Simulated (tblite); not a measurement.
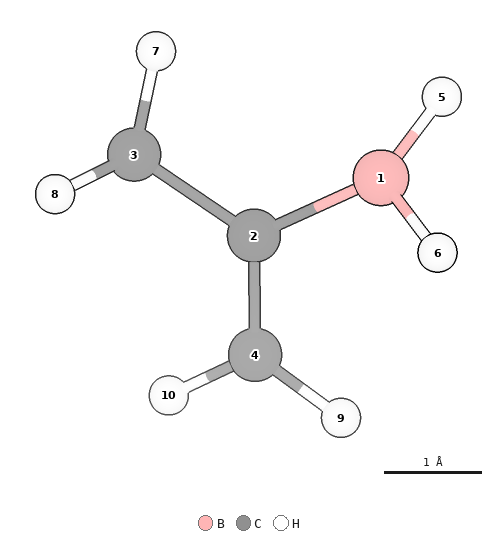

Figure 1. The structure as given in the input (ball-and-stick view, seen at a tilt; atoms are numbered from 1 in the order of the input). Bond lengths as drawn: B–C 1.59 Å, B–H 1.16 to 1.18 Å, C–C 1.33 to 1.49 Å and C–H 1.08 to 1.12 Å.

# Geometry relaxation of C3H6B (part 1 of 4)

System: C3H6B, multiplicity 2.
Method: GFN2-xTB geometry optimisation, gas phase (tblite 0.8.0).

It belongs to a series of runs on one base structure; here: X = H replaced by BH2.

Input file:
```
{"job": {"kind": "relax", "xc": "GFN2-xTB", "basis": "xTB"}, "charge": 0, "multiplicity": 2}
B      1.367400    -0.445200     0.263000
C     -0.110000     0.016600    -0.081000
C     -0.330100     1.384100    -0.640000
C     -1.126400    -0.805200     0.140700
H      2.152400    -0.693500    -0.553200
H      1.456800    -1.033100     1.286400
H      0.633700     1.846700    -0.967100
H     -0.892500     2.044100     0.048100
H     -1.006000    -1.814600     0.559900
H     -2.136400    -0.495200    -0.079200
```

The first line tells a small driver script what to run in tblite; the rest is the geometry in Å.

Run as:
```bash
OMP_NUM_THREADS=1 python <driver script> task.json out
```

Output:
```
step      E/eV     max force
  0    -287.59358    2.870
  1    -287.79931    2.052
  2    -287.96934    1.505
  3    -288.10087    1.005
  4    -288.17609    0.548
  5    -288.19464    0.338
  6    -288.20644    0.311
  7    -288.22024    0.351
  8    -288.23317    0.404
  9    -288.25269    0.443
 10    -288.27956    0.508
 11    -288.31351    0.603
 12    -288.34683    0.477
 13    -288.36870    0.333
 14    -288.38151    0.316
 15    -288.39039    0.286
 16    -288.39489    0.522
 17    -288.39901    0.147
 18    -288.40084    0.106
 19    -288.40169    0.071
 20    -288.40233    0.066
 21    -288.40316    0.066
 22    -288.40375    0.064
 23    -288.40444    0.067
 24    -288.40537    0.100
 25    -288.40671    0.129
 26    -288.40833    0.113
 27    -288.41003    0.109
 28    -288.41162    0.121
 29    -288.41307    0.105
 30    -288.41429    0.102
 31    -288.41524    0.074
 32    -288.41599    0.074
 33    -288.41665    0.074
 34    -288.41730    0.072
 35    -288.41797    0.081
 36    -288.41874    0.120
 37    -288.41973    0.134
 38    -288.42110    0.119
 39    -288.42272    0.109
 40    -288.42432    0.088
 41    -288.42579    0.113
 42    -288.42720    0.109
 43    -288.42875    0.104
 44    -288.42985    0.223
 45    -288.42476    0.338
 46    -288.43120    0.089
 47    -288.43175    0.093
 48    -288.43322    0.094
 49    -288.43422    0.110
 50    -288.43739    0.108
 51    -288.43845    0.075
 52    -288.43960    0.075
 53    -288.44038    0.071
 54    -288.44101    0.056
 55    -288.44150    0.051
 56    -288.44198    0.072
 57    -288.44234    0.075
 58    -288.44291    0.067
 59    -288.44367    0.069
 60    -288.44415    0.081
 61    -288.44472    0.083
 62    -288.44527    0.067
 63    -288.44578    0.051
 64    -288.44606    0.036
 65    -288.44621    0.035
 66    -288.44634    0.035
 67    -288.44650    0.039
 68    -288.44665    0.032
 69    -288.44677    0.023
 70    -288.44682    0.025
 71    -288.44686    0.019
 72    -288.44689    0.017
 73    -288.44697    0.018
 74    -288.44703    0.018
 75    -288.44709    0.015
 76    -288.44711    0.013
 77    -288.44713    0.011
 78    -288.44714    0.009
```

Trajectory as extended XYZ (Å, eV, eV/Å), 76 of the 79 frames kept, from step=0 to step=78:
```
10
Properties=species:S:1:pos:R:3:forces:R:3 step=0 energy=-287.59358
B     1.3674   -0.4452    0.2630   -1.0060  -1.0580  -0.1760
C    -0.1100    0.0166   -0.0810    1.0820   2.0720  -0.8550
C    -0.3301    1.3841   -0.6400    1.8380  -0.7450   2.0750
C    -1.1264   -0.8052    0.1407   -1.1020  -1.0670   0.6490
H     2.1524   -0.6935   -0.5532    0.2730   0.4930  -0.1710
H     1.4568   -1.0331    1.2864    0.1550   0.5080  -0.0600
H     0.6337    1.8467   -0.9671   -1.0850  -0.2730  -0.0820
H    -0.8925    2.0441    0.0481   -0.0680  -0.4400  -0.9890
H    -1.0060   -1.8146    0.5599   -0.0280   0.6920  -0.2210
H    -2.1364   -0.4952   -0.0792   -0.0590  -0.1820  -0.1710
10
Properties=species:S:1:pos:R:3:forces:R:3 step=1 energy=-287.79931
B     1.3530   -0.4603    0.2605   -0.5610  -0.8920  -0.5140
C    -0.0945    0.0462   -0.0933   -0.6460  -0.3630   0.0510
C    -0.3038    1.3734   -0.6104    1.2270  -0.2250   1.6290
C    -1.1422   -0.8204    0.1500    0.6970   1.0920   0.0110
H     2.1563   -0.6865   -0.5557    0.1570   0.4670  -0.0340
H     1.4590   -1.0259    1.2856    0.0810   0.3810   0.0440
H     0.6182    1.8428   -0.9683   -0.4940  -0.0270  -0.1680
H    -0.8935    2.0378    0.0339   -0.2490  -0.3350  -0.8720
H    -1.0064   -1.8048    0.5568    0.0560   0.0560   0.0320
H    -2.1372   -0.4978   -0.0817   -0.2680  -0.1540  -0.1780
10
Properties=species:S:1:pos:R:3:forces:R:3 step=2 energy=-287.96934
B     1.3329   -0.4874    0.2489   -0.1460  -0.6470  -0.6220
C    -0.0972    0.0581   -0.1001   -0.1640  -1.3940   0.5440
C    -0.2631    1.3622   -0.5596    0.3800   0.4660   0.9040
C    -1.1386   -0.8089    0.1561    0.0670   0.8540  -0.0010
H     2.1619   -0.6729   -0.5579    0.0430   0.3910   0.0220
H     1.4620   -1.0138    1.2859    0.0190   0.2520   0.0920
H     0.5987    1.8398   -0.9723    0.2800   0.2450  -0.3080
H    -0.8990    2.0273    0.0079   -0.4890  -0.0990  -0.5540
H    -1.0056   -1.7973    0.5554    0.0970   0.0850   0.0220
H    -2.1430   -0.5024   -0.0867   -0.0870  -0.1520  -0.0980
10
Properties=species:S:1:pos:R:3:forces:R:3 step=3 energy=-288.10087
B     1.3127   -0.5230    0.2275    0.3470  -0.4750  -0.3030
C    -0.0939    0.0460   -0.0967   -0.0450  -0.9130   0.4180
C    -0.2218    1.3627   -0.4996    0.1800   0.2140   0.3210
C    -1.1442   -0.7917    0.1639   -0.2460   0.1610   0.1510
H     2.1675   -0.6537   -0.5597    0.0140   0.2770  -0.0370
H     1.4650   -0.9985    1.2877   -0.0080   0.1370   0.0040
H     0.5884    1.8422   -0.9821    0.6210   0.3260  -0.3000
H    -0.9136    2.0168   -0.0245   -0.7220   0.1580  -0.1760
H    -1.0031   -1.7866    0.5535    0.0360   0.1220  -0.0130
H    -2.1480   -0.5095   -0.0926   -0.1760  -0.0060  -0.0640
10
Properties=species:S:1:pos:R:3:forces:R:3 step=4 energy=-288.17609
B     1.3031   -0.5634    0.2058    0.5020  -0.2110   0.0590
C    -0.0910    0.0275   -0.0893    0.0580  -0.1920   0.1820
C    -0.1797    1.3624   -0.4415   -0.0300   0.3470  -0.0540
C    -1.1554   -0.7797    0.1754   -0.4000  -0.1540   0.1550
H     2.1730   -0.6320   -0.5627    0.0700   0.1490  -0.1510
H     1.4675   -0.9826    1.2886    0.0170  -0.0130  -0.0590
H     0.5901    1.8499   -0.9958    0.4440   0.1060  -0.0030
H    -0.9409    2.0115   -0.0550   -0.4010  -0.0720  -0.1580
H    -1.0009   -1.7741    0.5512   -0.0480  -0.0610   0.0360
H    -2.1570   -0.5149   -0.0991   -0.2120   0.1010  -0.0060
10
Properties=species:S:1:pos:R:3:forces:R:3 step=5 energy=-288.19464
B     1.3077   -0.5801    0.2001    0.2810  -0.0100   0.1000
C    -0.0898    0.0197   -0.0845    0.0380   0.1790   0.0820
C    -0.1658    1.3681   -0.4227   -0.0600   0.0380  -0.1400
C    -1.1647   -0.7774    0.1814   -0.1820  -0.0890   0.0970
H     2.1762   -0.6224   -0.5665    0.1220   0.0980  -0.1940
H     1.4688   -0.9777    1.2878    0.0680  -0.1020  -0.0100
H     0.5966    1.8534   -0.9996    0.3000   0.0130   0.1550
H    -0.9554    2.0075   -0.0685   -0.2430  -0.1330  -0.1590
H    -1.0012   -1.7716    0.5513   -0.1060  -0.1170   0.0460
H    -2.1636   -0.5150   -0.1013   -0.2180   0.1220   0.0230
10
Properties=species:S:1:pos:R:3:forces:R:3 step=6 energy=-288.20644
B     1.3156   -0.5866    0.1996    0.0380   0.1270   0.0360
C    -0.0894    0.0188   -0.0803    0.0330   0.2080   0.0610
C    -0.1621    1.3714   -0.4187   -0.0360  -0.1100  -0.1550
C    -1.1712   -0.7772    0.1855   -0.0180   0.0100   0.0410
H     2.1800   -0.6166   -0.5719    0.1230   0.0770  -0.1740
H     1.4707   -0.9780    1.2874    0.1120  -0.1450   0.0340
H     0.6060    1.8553   -0.9980    0.1610  -0.0430   0.2620
H    -0.9663    2.0033   -0.0769   -0.1420  -0.1520  -0.1920
H    -1.0034   -1.7733    0.5524   -0.1430  -0.0690   0.0280
H    -2.1709   -0.5125   -0.1017   -0.1270   0.0960   0.0590
10
Properties=species:S:1:pos:R:3:forces:R:3 step=7 energy=-288.22024
B     1.3266   -0.5886    0.2006   -0.1770   0.2150  -0.0510
C    -0.0886    0.0207   -0.0733    0.0020   0.1210   0.0330
C    -0.1619    1.3737   -0.4218   -0.0250  -0.2320  -0.0920
C    -1.1785   -0.7768    0.1902    0.1350   0.1250  -0.0190
H     2.1865   -0.6094   -0.5817    0.0530   0.0670  -0.0800
H     1.4753   -0.9827    1.2877    0.1540  -0.1550   0.0230
H     0.6215    1.8565   -0.9893    0.0070  -0.0760   0.3430
H    -0.9814    1.9958   -0.0891   -0.0210  -0.1610  -0.2570
H    -1.0094   -1.7774    0.5544   -0.1750   0.0470  -0.0090
H    -2.1812   -0.5071   -0.1002    0.0460   0.0480   0.1100
10
Properties=species:S:1:pos:R:3:forces:R:3 step=8 energy=-288.23317
B     1.3354   -0.5863    0.2010   -0.2540   0.2110  -0.0810
C    -0.0875    0.0239   -0.0658   -0.0150  -0.0260  -0.0030
C    -0.1634    1.3725   -0.4278   -0.0180  -0.2280  -0.0200
C    -1.1839   -0.7750    0.1946    0.2030   0.1770  -0.0490
H     2.1932   -0.6013   -0.5924   -0.0530   0.0670   0.0400
H     1.4825   -0.9904    1.2880    0.1710  -0.1230  -0.0590
H     0.6375    1.8566   -0.9745   -0.1120  -0.0890   0.3780
H    -0.9965    1.9858   -0.1051    0.0680  -0.1560  -0.3130
H    -1.0186   -1.7802    0.5561   -0.1790   0.1490  -0.0340
H    -2.1898   -0.5008   -0.0965    0.1890   0.0190   0.1410
10
Properties=species:S:1:pos:R:3:forces:R:3 step=9 energy=-288.25269
B     1.3454   -0.5802    0.2005   -0.2460   0.1320  -0.0660
C    -0.0855    0.0277   -0.0546   -0.0170  -0.2110  -0.0620
C    -0.1655    1.3673   -0.4361   -0.0180  -0.1540   0.0690
C    -1.1901   -0.7701    0.2010    0.2200   0.1790  -0.0640
H     2.2019   -0.5871   -0.6075   -0.2080   0.0720   0.2020
H     1.4969   -1.0039    1.2862    0.1720  -0.0550  -0.2040
H     0.6602    1.8553   -0.9450   -0.2270  -0.0810   0.3720
H    -1.0190    1.9674   -0.1367    0.1550  -0.1280  -0.3610
H    -1.0360   -1.7810    0.5579   -0.1490   0.2290  -0.0440
H    -2.1993   -0.4908   -0.0881    0.3170   0.0160   0.1570
10
Properties=species:S:1:pos:R:3:forces:R:3 step=10 energy=-288.27956
B     1.3545   -0.5719    0.1983   -0.1430  -0.0080  -0.0070
C    -0.0819    0.0300   -0.0410   -0.0070  -0.3680  -0.1250
C    -0.1664    1.3573   -0.4432   -0.0370  -0.0040   0.1340
C    -1.1963   -0.7610    0.2096    0.1780   0.1070  -0.0590
H     2.2099   -0.5651   -0.6245   -0.3590   0.0750   0.3510
H     1.5201   -1.0225    1.2790    0.1510   0.0310  -0.3510
H     0.6867    1.8521   -0.8977   -0.3130  -0.0420   0.3130
H    -1.0481    1.9393   -0.1887    0.2350  -0.0870  -0.3740
H    -1.0626   -1.7770    0.5595   -0.0750   0.2330  -0.0200
H    -2.2069   -0.4766   -0.0739    0.3700   0.0640   0.1400
10
Properties=species:S:1:pos:R:3:forces:R:3 step=11 energy=-288.31351
B     1.3607   -0.5629    0.1952    0.0340  -0.1780   0.0740
C    -0.0766    0.0280   -0.0283   -0.0030  -0.4070  -0.1620
C    -0.1664    1.3435   -0.4469   -0.0680   0.1470   0.1470
C    -1.2005   -0.7489    0.2193    0.0770  -0.0330  -0.0400
H     2.2126   -0.5368   -0.6378   -0.4340   0.0750   0.4120
H     1.5512   -1.0437    1.2636    0.1060   0.0990  -0.4170
H     0.7105    1.8472   -0.8349   -0.3170   0.0460   0.1910
H    -1.0778    1.9036   -0.2593    0.2730  -0.0340  -0.3300
H    -1.0959   -1.7673    0.5610    0.0370   0.1160   0.0420
H    -2.2089   -0.4581   -0.0544    0.2940   0.1700   0.0830
10
Properties=species:S:1:pos:R:3:forces:R:3 step=12 energy=-288.34683
B     1.3622   -0.5582    0.1932    0.1680  -0.2780   0.1200
C    -0.0715    0.0207   -0.0223    0.0020  -0.2690  -0.1480
C    -0.1659    1.3311   -0.4450   -0.0930   0.1510   0.1100
C    -1.2008   -0.7389    0.2264   -0.0480  -0.1750  -0.0200
H     2.2057   -0.5109   -0.6401   -0.3530   0.0760   0.3110
H     1.5808   -1.0598    1.2422    0.0600   0.0870  -0.3140
H     0.7210    1.8432   -0.7758   -0.1640   0.1800   0.0440
H    -1.0957    1.8717   -0.3280    0.1870   0.0340  -0.2340
H    -1.1239   -1.7553    0.5628    0.1350  -0.0930   0.1200
H    -2.2030   -0.4391   -0.0357    0.1060   0.2870   0.0090
10
Properties=species:S:1:pos:R:3:forces:R:3 step=14 energy=-288.38151
B     1.3662   -0.5666    0.1931   -0.0340  -0.1150   0.0320
C    -0.0653    0.0031   -0.0212   -0.0510   0.0310  -0.0360
C    -0.1660    1.3178   -0.4332    0.0540   0.0120  -0.0350
C    -1.2032   -0.7345    0.2341   -0.0940  -0.2180  -0.0500
H     2.1847   -0.4731   -0.6324    0.0060   0.0700  -0.0490
H     1.6215   -1.0775    1.2064    0.0590  -0.1140   0.1200
H     0.7270    1.8495   -0.7015   -0.0750   0.2200  -0.0340
H    -1.1110    1.8334   -0.4269    0.0430   0.0720  -0.0770
H    -1.1515   -1.7475    0.5719    0.1420  -0.2420   0.1460
H    -2.1936   -0.4000   -0.0129   -0.0490   0.2840  -0.0170
10
Properties=species:S:1:pos:R:3:forces:R:3 step=15 energy=-288.39039
B     1.3664   -0.5748    0.1931   -0.1000  -0.0140  -0.0070
C    -0.0648   -0.0037   -0.0217   -0.0820   0.0710   0.0290
C    -0.1632    1.3146   -0.4274   -0.0770  -0.0110  -0.0890
C    -1.2066   -0.7381    0.2356   -0.0510  -0.1300  -0.0840
H     2.1777   -0.4583   -0.6306    0.0960   0.0540  -0.1310
H     1.6360   -1.0850    1.1977    0.0510  -0.1760   0.2190
H     0.7267    1.8580   -0.6798   -0.0380   0.1870  -0.0330
H    -1.1152    1.8230   -0.4618    0.1230   0.0090  -0.0190
H    -1.1560   -1.7512    0.5788    0.0860  -0.1640   0.0970
H    -2.1921   -0.3800   -0.0065   -0.0090   0.1730   0.0180
10
Properties=species:S:1:pos:R:3:forces:R:3 step=16 energy=-288.39489
B     1.3652   -0.5774    0.1967   -0.1530   0.0110  -0.0100
C    -0.0675   -0.0081   -0.0246   -0.0650   0.1430   0.0650
C    -0.1704    1.3136   -0.4329    0.4440  -0.2710  -0.0390
C    -1.2077   -0.7476    0.2315   -0.0350  -0.0100  -0.0750
H     2.1701   -0.4511   -0.6275    0.1730   0.0570  -0.1870
H     1.6459   -1.0950    1.1951    0.0100  -0.1620   0.2130
H     0.7216    1.8699   -0.6669   -0.1060   0.0660  -0.0120
H    -1.1071    1.8203   -0.4797   -0.3190   0.1730  -0.0220
H    -1.1537   -1.7604    0.5873    0.0130  -0.0020   0.0120
H    -2.1875   -0.3595   -0.0015    0.0390  -0.0060   0.0550
10
Properties=species:S:1:pos:R:3:forces:R:3 step=17 energy=-288.39901
B     1.3652   -0.5827    0.1954   -0.0260   0.0180   0.0040
C    -0.0683   -0.0096   -0.0208   -0.0430   0.0050   0.0910
C    -0.1642    1.3093   -0.4298   -0.0040   0.0420  -0.1140
C    -1.2127   -0.7488    0.2326    0.0460   0.0230  -0.0700
H     2.1720   -0.4389   -0.6334    0.0590   0.0170  -0.0640
H     1.6560   -1.1037    1.1950   -0.0270  -0.1140   0.0890
H     0.7254    1.8766   -0.6525   -0.1430   0.0110   0.0000
H    -1.1171    1.8128   -0.5043    0.1010  -0.0260   0.0250
H    -1.1583   -1.7630    0.5917   -0.0210   0.0890  -0.0310
H    -2.1891   -0.3473    0.0036    0.0580  -0.0640   0.0690
10
Properties=species:S:1:pos:R:3:forces:R:3 step=18 energy=-288.40084
B     1.3634   -0.5810    0.1960    0.0150  -0.0130   0.0160
C    -0.0696   -0.0069   -0.0213    0.0270   0.0040   0.0540
C    -0.1633    1.3115   -0.4326   -0.0840  -0.0380  -0.0530
C    -1.2107   -0.7493    0.2299    0.0410   0.0110  -0.0430
H     2.1746   -0.4466   -0.6332    0.0160   0.0170  -0.0220
H     1.6475   -1.1005    1.2010   -0.0280  -0.0850   0.0380
H     0.7201    1.8749   -0.6667   -0.0010   0.0750  -0.0220
H    -1.1119    1.8209   -0.4849    0.0170   0.0010  -0.0030
H    -1.1529   -1.7622    0.5892   -0.0100   0.0510  -0.0150
H    -2.1882   -0.3561    0.0002    0.0080  -0.0230   0.0490
10
Properties=species:S:1:pos:R:3:forces:R:3 step=19 energy=-288.40169
B     1.3644   -0.5790    0.1973    0.0330  -0.0450   0.0250
C    -0.0696   -0.0058   -0.0196    0.0490  -0.0010   0.0220
C    -0.1656    1.3104   -0.4376    0.0220  -0.0090  -0.0190
C    -1.2098   -0.7496    0.2283    0.0260   0.0110  -0.0190
H     2.1756   -0.4468   -0.6348   -0.0130   0.0170   0.0170
H     1.6470   -1.1041    1.2026   -0.0360  -0.0520  -0.0110
H     0.7201    1.8761   -0.6659   -0.0520   0.0440  -0.0210
H    -1.1119    1.8214   -0.4838   -0.0280   0.0170  -0.0200
H    -1.1537   -1.7615    0.5890    0.0010   0.0320  -0.0080
H    -2.1876   -0.3564    0.0020   -0.0020  -0.0140   0.0350
10
Properties=species:S:1:pos:R:3:forces:R:3 step=20 energy=-288.40233
B     1.3649   -0.5798    0.1987    0.0430  -0.0460   0.0200
C    -0.0691   -0.0059   -0.0182    0.0600   0.0070   0.0010
C    -0.1661    1.3092   -0.4405    0.0160   0.0050   0.0050
C    -1.2090   -0.7504    0.2265    0.0170   0.0280   0.0010
H     2.1753   -0.4450   -0.6352   -0.0220   0.0110   0.0390
H     1.6476   -1.1086    1.2031   -0.0400  -0.0390  -0.0340
H     0.7178    1.8793   -0.6640   -0.0350   0.0320  -0.0260
H    -1.1119    1.8213   -0.4871   -0.0370   0.0020  -0.0220
H    -1.1540   -1.7612    0.5897    0.0020   0.0210  -0.0090
H    -2.1866   -0.3543    0.0046   -0.0050  -0.0210   0.0260
10
Properties=species:S:1:pos:R:3:forces:R:3 step=21 energy=-288.40316
B     1.3666   -0.5823    0.2006    0.0300  -0.0270   0.0050
C    -0.0668   -0.0061   -0.0160    0.0400   0.0220  -0.0250
C    -0.1667    1.3074   -0.4438    0.0040   0.0400   0.0260
C    -1.2076   -0.7504    0.2244    0.0140   0.0320   0.0330
H     2.1741   -0.4410   -0.6351   -0.0120   0.0010   0.0510
H     1.6485   -1.1163    1.2024   -0.0370  -0.0380  -0.0400
H     0.7144    1.8846   -0.6601   -0.0150   0.0150  -0.0320
H    -1.1131    1.8197   -0.4949   -0.0260  -0.0320  -0.0190
H    -1.1553   -1.7597    0.5905    0.0100   0.0020  -0.0080
H    -2.1853   -0.3512    0.0094   -0.0090  -0.0160   0.0080
10
Properties=species:S:1:pos:R:3:forces:R:3 step=22 energy=-288.40375
B     1.3681   -0.5850    0.2018    0.0020   0.0020  -0.0070
C    -0.0642   -0.0060   -0.0147    0.0080   0.0340  -0.0340
C    -0.1667    1.3069   -0.4448   -0.0130   0.0550   0.0290
C    -1.2061   -0.7494    0.2237    0.0100   0.0300   0.0490
H     2.1733   -0.4379   -0.6341    0.0110  -0.0070   0.0450
H     1.6482   -1.1225    1.2013   -0.0290  -0.0480  -0.0300
H     0.7115    1.8887   -0.6582    0.0060   0.0100  -0.0340
H    -1.1145    1.8177   -0.5012   -0.0110  -0.0550  -0.0120
H    -1.1562   -1.7581    0.5907    0.0190  -0.0140  -0.0040
H    -2.1846   -0.3498    0.0130   -0.0020  -0.0060  -0.0030
10
Properties=species:S:1:pos:R:3:forces:R:3 step=23 energy=-288.40444
B     1.3697   -0.5884    0.2027   -0.0350   0.0370  -0.0140
C    -0.0611   -0.0049   -0.0138   -0.0310   0.0380  -0.0310
C    -0.1666    1.3076   -0.4447   -0.0250   0.0550   0.0200
C    -1.2042   -0.7474    0.2240    0.0070   0.0170   0.0570
H     2.1731   -0.4349   -0.6322    0.0400  -0.0140   0.0320
H     1.6466   -1.1299    1.1998   -0.0210  -0.0610  -0.0180
H     0.7085    1.8934   -0.6582    0.0240   0.0090  -0.0310
H    -1.1166    1.8146   -0.5072   -0.0010  -0.0670  -0.0040
H    -1.1564   -1.7562    0.5905    0.0310  -0.0240   0.0000
H    -2.1842   -0.3493    0.0166    0.0110   0.0100  -0.0120
10
Properties=species:S:1:pos:R:3:forces:R:3 step=24 energy=-288.40537
B     1.3711   -0.5922    0.2035   -0.0700   0.0700  -0.0140
C    -0.0576   -0.0025   -0.0132   -0.0660   0.0330  -0.0150
C    -0.1665    1.3098   -0.4439   -0.0240   0.0370   0.0030
C    -1.2016   -0.7443    0.2257   -0.0010   0.0000   0.0550
H     2.1740   -0.4320   -0.6291    0.0670  -0.0210   0.0200
H     1.6431   -1.1402    1.1979   -0.0150  -0.0680  -0.0160
H     0.7050    1.8994   -0.6606    0.0340   0.0060  -0.0240
H    -1.1194    1.8101   -0.5133   -0.0010  -0.0590   0.0040
H    -1.1555   -1.7541    0.5900    0.0470  -0.0260   0.0050
H    -2.1837   -0.3495    0.0204    0.0290   0.0290  -0.0180
```

The GFN2-xTB geometry optimisation behind this (10 atoms in its input) took 0.25 s of wall time on one thread of Arm Neoverse V1, with a peak memory of 0.18 GiB. The host was shared with other jobs, which can slow a run.
